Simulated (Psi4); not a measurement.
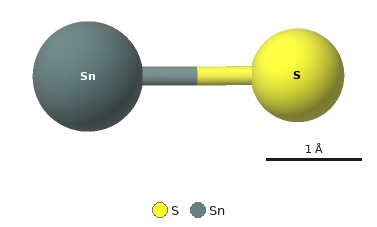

*The structure (ball-and-stick view, seen on its broad side). Sticks mark near contacts.*

Bond lengths as drawn: S–Sn 2.21 Å.

# SnS: excited-state calculation

System: SnS.
Method: TDA (PBE0)/def2-SVP, RKS, core potentials def2 (Psi4 1.11).

## Input file (input.in)
```python
memory 1600 MB

molecule {
  0 1
  S      0.000000     0.000000     0.000000
  Sn     0.000000     0.000000     2.209026
  symmetry c1
}

set basis def2-SVP
set reference rks
set puream true
set scf_type pk
set dft_radial_points 99
set dft_spherical_points 590
set save_jk true

from psi4.driver.procrouting.response.scf_response import tdscf_excitations
result, w = energy('pbe0', return_wfn=True)
states = tdscf_excitations(w, states=2, tda=True)
print_variables()
```

Machine: 1 thread of INTEL XEON PLATINUM @ 2.30GHz (Emerald Rapids), 24 GiB of memory available, shared host.

Run as:
```bash
psi4 input.in input.out -n 1
```

## What the program printed
```
Psi4 1.11 release

   => Loading Basis Set <=

    Name: DEF2-SVP
    Role: ORBITAL
    Keyword: BASIS

    !!!  WARNING: ECP capability is in beta. Please check occupations closely.  !!!

         ---------------------------------------------------------
                                   SCF
                              RKS Reference
                        1 Threads,   1525 MiB Core
         ---------------------------------------------------------

  ==> Geometry <==

    Molecular point group: c1
    Full point group: C_inf_v

    Geometry (in Angstrom), charge = 0, multiplicity = 1:

       Center              X                  Y                   Z               Mass
    ------------   -----------------  -----------------  -----------------  -----------------
         S            0.000000000000     0.000000000000    -1.743989129739    31.972071174400
         SN           0.000000000000     0.000000000000     0.465036870261   119.902201630000

  Running in c1 symmetry.

  Rotational constants: A = ************  B =      0.13686  C =      0.13686 [cm^-1]
  Rotational constants: A = ************  B =   4103.00293  C =   4103.00293 [MHz]
  Nuclear repulsion =   84.322401889267027

  Charge       = 0
  Multiplicity = 1
  Electrons    = 38
  Nalpha       = 19
  Nbeta        = 19

  ==> Algorithm <==

  SCF Algorithm Type is PK.
  DIIS enabled.
  MOM disabled.
  Fractional occupation disabled.
  Guess Type is SAD.
  Energy threshold   = 1.00e-06
  Density threshold  = 1.00e-06
  Integral threshold = 1.00e-12

  ==> Primary Basis <==

  Basis Set: DEF2-SVP
    Blend: DEF2-SVP
    Number of shells: 18
    Number of basis functions: 44
    Number of Cartesian functions: 47
    Spherical Harmonics?: true
    Max angular momentum: 2

  Core potential: DEF2-SVP
    Number of shells: 4
    Number of ECP primitives: 18
    Number of ECP core electrons: 28
    Max angular momentum: 3

  ==> DFT Potential <==

   => LibXC <=

    Version 7.1.2

   => Composite Functional: PBE0 <=

    PBE0 Hyb-GGA Exchange-Correlation Functional

    Deriv               =              1
    GGA                 =           TRUE
    Meta                =          FALSE

    Exchange Hybrid     =           TRUE
    MP2 Hybrid          =          FALSE

   => Exchange Functionals <=

    0.7500   Perdew, Burke & Ernzerhof

   => Exact (HF) Exchange <=

    0.2500               HF

   => Correlation Functionals <=

    1.0000   Perdew, Burke & Ernzerhof

   => LibXC Density Thresholds  <==

    XC_HYB_GGA_XC_PBEH:  1.00E-15

   => Molecular Quadrature <=

    Radial Scheme          =       TREUTLER
    Pruning Scheme         =           NONE
    Nuclear Scheme         =       TREUTLER

    Blocking Scheme        =         OCTREE
    BS radius alpha        =              1
    Pruning alpha          =              1
    Radial Points          =             99
    Spherical Points       =            590
    Total Points           =         106669
    Total Blocks           =            924
    Max Points             =            256
    Max Functions          =             44
    Weights Tolerance      =       1.00E-15

  ==> Integral Setup <==

  Using in-core PK algorithm.
   Calculation information:
      Number of atoms:                   2
      Number of AO shells:              18
      Number of primitives:             41
      Number of atomic orbitals:        47
      Number of basis functions:        44

      Integral cutoff                 1.00e-12
      Number of threads:                 1

  Performing in-core PK
  Using 981090 doubles for integral storage.
  We computed 14469 shell quartets total.
  Whereas there are 14706 unique shell quartets.

  ==> DiskJK: Disk-Based J/K Matrices <==

    J tasked:                  Yes
    K tasked:                  Yes
    wK tasked:                  No
    Memory [MiB]:             1029
    Schwarz Cutoff:          1E-12

  Cached 100.0% of DFT collocation blocks in 0.113 [GiB].

  Minimum eigenvalue in the overlap matrix is 2.2738719575E-02.
  Reciprocal condition number of the overlap matrix is 6.7367553196E-03.
    Using symmetric orthogonalization.

  ==> Pre-Iterations <==

  SCF Guess: Superposition of Atomic Densities via on-the-fly atomic UHF (no occupation information).

   -------------------------
    Irrep   Nso     Nmo
   -------------------------
     A         44      44
   -------------------------
    Total      44      44
   -------------------------

  ==> Iterations <==

                        Total Energy        Delta E     RMS |[F,P]|

   @RKS iter SAD:  -610.80852550596535   -6.10809e+02   0.00000e+00
   @RKS iter   1:  -612.12902962971043   -1.32050e+00   1.02898e-02 DIIS/ADIIS
   @RKS iter   2:  -611.17525620050208    9.53773e-01   2.47074e-02 DIIS/ADIIS
   @RKS iter   3:  -612.24913497514035   -1.07388e+00   4.02325e-03 DIIS/ADIIS
   @RKS iter   4:  -612.26804795025498   -1.89130e-02   1.34849e-03 DIIS/ADIIS
   @RKS iter   5:  -612.27033875110772   -2.29080e-03   2.62114e-04 DIIS/ADIIS
   @RKS iter   6:  -612.27044008967289   -1.01339e-04   9.34903e-05 DIIS
   @RKS iter   7:  -612.27045456594556   -1.44763e-05   1.20857e-05 DIIS
   @RKS iter   8:  -612.27045475551142   -1.89566e-07   1.35672e-06 DIIS
   @RKS iter   9:  -612.27045475826753   -2.75611e-09   8.20896e-08 DIIS
  Energy and wave function converged.

  ==> Post-Iterations <==

   Electrons on quadrature grid:
      Ntotal   =   37.9999991869 ; deviation = -8.131e-07

    Orbital Energies [Eh]
    ---------------------

    Doubly Occupied:

       1A    -88.978901     2A     -7.979500     3A     -5.918015
       4A     -5.916845     5A     -5.916845     6A     -5.164505
       7A     -3.499270     8A     -3.499270     9A     -3.490988
      10A     -1.063084    11A     -1.063084    12A     -1.061413
      13A     -1.056606    14A     -1.056606    15A     -0.684231
      16A     -0.439816    17A     -0.271328    18A     -0.267557
      19A     -0.267557

    Virtual:

      20A     -0.087096    21A     -0.087096    22A      0.032097
      23A      0.138635    24A      0.230584    25A      0.230584
      26A      0.243698    27A      0.328442    28A      0.328442
      29A      0.342964    30A      0.342964    31A      0.450322
      32A      0.536962    33A      0.720433    34A      0.720433
      35A      0.735107    36A      0.735107    37A      0.807123
      38A      0.864853    39A      0.864853    40A      1.143002
      41A     14.406192    42A     14.406192    43A     14.970605
      44A     51.660408

    Final Occupation by Irrep:
              A
    DOCC [    19 ]
    NA   [    19 ]
    NB   [    19 ]

  @RKS Final Energy:  -612.27045475826753

   => Energetics <=

    Nuclear Repulsion Energy =             84.3224018892670273
    One-Electron Energy =               -1094.7321619580011429
    Two-Electron Energy =                 431.2159508824695990
    DFT Exchange-Correlation Energy =     -33.0766455720030876
    Empirical Dispersion Energy =           0.0000000000000000
    VV10 Nonlocal Energy =                  0.0000000000000000
    Total Energy =                       -612.2704547582677606

Computation Completed

Properties will be evaluated at   0.000000,   0.000000,   0.000000 [a0]

Properties computed using the SCF density matrix

 Multipole Moments:

 ------------------------------------------------------------------------------------
     Multipole            Electronic (a.u.)      Nuclear  (a.u.)        Total (a.u.)
 ------------------------------------------------------------------------------------

 L = 1.  Multiply by 2.5417464519 to convert [e a0] to [Debye]
 Dipole X            :          0.0000002            0.0000000            0.0000002
 Dipole Y            :         -0.0000000            0.0000000           -0.0000000
 Dipole Z            :         34.6200179          -33.3971580            1.2228599
 Magnitude           :                                                    1.2228599

 ------------------------------------------------------------------------------------

	total time  =          2 seconds =       0.03 minutes

******************************************************************************************
**********                               WARNING                                **********
**********       The names of excited state variables changed between 1.5       **********
**********     and 1.6. For a quick solution, remove the symmetry specifier     **********
**********   from the variable name. For full details, see 'Notes on Psivars'   **********
**********                        in the documentation.                         **********
******************************************************************************************

         ---------------------------------------------------------
                         TDSCF excitation energies
         ---------------------------------------------------------

  ==> Options <==

     Residual threshold  : 1.0000e-04
     Initial guess       : denominators
     Reference           : RHF
     Solver type         : TDA (Davidson)

  ==> Requested Excitations <==

      2 singlet states with A symmetry

  ==> Seeking the lowest 2 singlet states with A symmetry

                         Generalized Davidson Solver

  ==> Options <==

    Max number of iterations        = 60
    Eigenvector tolerance           = 1.0000e-04
    Max number of expansion vectors = 400

  => Iterations <=
                           Max[D[value]]     Max[|R|]   # vectors
  DavidsonSolver iter   1:   1.31070e-01  1.97456e-02      8
  DavidsonSolver iter   2:   4.60192e-04  1.16307e-03     10
  DavidsonSolver iter   3:   1.11559e-06  5.80961e-05     12      Converged

******************************************************************************************
**********                               WARNING                                **********
**********  Length-gauge rotatory strengths are **NOT** gauge-origin invariant  **********
******************************************************************************************

                                    Excitation Energy         Total Energy        Oscillator Strength             Rotatory Strength
     #   Sym: GS->ES (Trans)        au              eV              au          au (length)    au (velocity)    au (length)    au (velocity)
    ---- -------------------- --------------- --------------- --------------- --------------- --------------- --------------- ---------------
     1        A->A (1 A)       0.12099         3.29222        -612.14947       0.0000          0.0000          0.0000         -0.0000
     2        A->A (1 A)       0.13065         3.55511        -612.13981       0.0000          0.0000         -0.0000          0.0000

Contributing excitations
Only contributions with abs(coeff) > 1.00e-01 will be printed:

Excited State    1 (1 A):   0.12099 au   376.60 nm f = 0.0000
  Sums of squares: Xssq =  1.000000e+00
     18a  ->  21a     0.706712 (49.944%)
     19a  ->  20a    -0.706712 (49.944%)

Excited State    2 (1 A):   0.13065 au   348.75 nm f = 0.0000
  Sums of squares: Xssq =  1.000000e+00
     18a  ->  20a     0.706838 (49.962%)
     19a  ->  21a    -0.706838 (49.962%)

******************************************************************************************
**********                               WARNING                                **********
**********       The names of excited state variables changed between 1.5       **********
**********     and 1.6. For a quick solution, remove the symmetry specifier     **********
**********   from the variable name. For full details, see 'Notes on Psivars'   **********
**********                        in the documentation.                         **********
******************************************************************************************

  Variable Map:
  ----------------------------------------------------------------------------
  "CURRENT ENERGY"              =>    -612.270454758268
  "CURRENT REFERENCE ENERGY"    =>    -612.270454758268
  "DD SOLVATION ENERGY"         =>       0.000000000000
  "DFT FUNCTIONAL TOTAL ENERGY" =>    -612.270454758268
  "DFT TOTAL ENERGY"            =>    -612.270454758268
  "DFT VV10 ENERGY"             =>       0.000000000000
  "DFT XC ENERGY"               =>     -33.076645572003
  "GRID ELECTRONS ALPHA"        =>      18.999999593472
  "GRID ELECTRONS BETA"         =>      18.999999593472
  "GRID ELECTRONS TOTAL"        =>      37.999999186944
  "NUCLEAR REPULSION ENERGY"    =>      84.322401889267
  "ONE-ELECTRON ENERGY"         =>   -1094.732161958001
  "PCM POLARIZATION ENERGY"     =>       0.000000000000
  "PE ENERGY"                   =>       0.000000000000
  "SCF ITERATION ENERGY"        =>    -612.270454758268
  "SCF ITERATIONS"              =>       9.000000000000
  "SCF TOTAL ENERGY"            =>    -612.270454758268
  "TWO-ELECTRON ENERGY"         =>     431.215950882470
  "XC GRID RADIAL POINTS"       =>      99.000000000000
  "XC GRID SPHERICAL POINTS"    =>     590.000000000000
  "XC GRID TOTAL POINTS"        =>  106669.000000000000

  Array Variable Map:
  ----------------------------------------------------------------------------
  "CURRENT DIPOLE"              =>       0.000000231699 ... 1.222859895385 1 by 3
  "SCF DIPOLE"                  =>       0.000000231699 ... 1.222859895385 1 by 3
  "SCF TOTAL ENERGIES"          =>    -610.808525505965 ... -612.270454758268 1 by 10

    Psi4 run time: 0:00:02.69
```

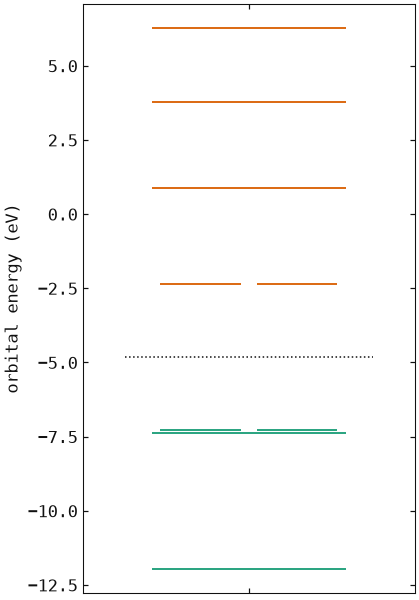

*Orbital energies near the frontier; the dotted line parts filled from empty levels, and levels within 0.02 eV of each other stand side by side.*

Highest filled −7.28 eV, lowest empty −2.37 eV, 4.91 eV apart.

## Results in brief

| quantity | value |
| --- | --- |
| outcome | converged |
| total energy | −612.270455 hartree |
| basis functions | 44 |
| HOMO | −7.28 eV |
| LUMO | −2.37 eV |
| dipole moment | 3.11 D |
| lowest excitation | 3.29 eV |
| wall time | 3.6 s |
| peak memory | 0.33 GiB |
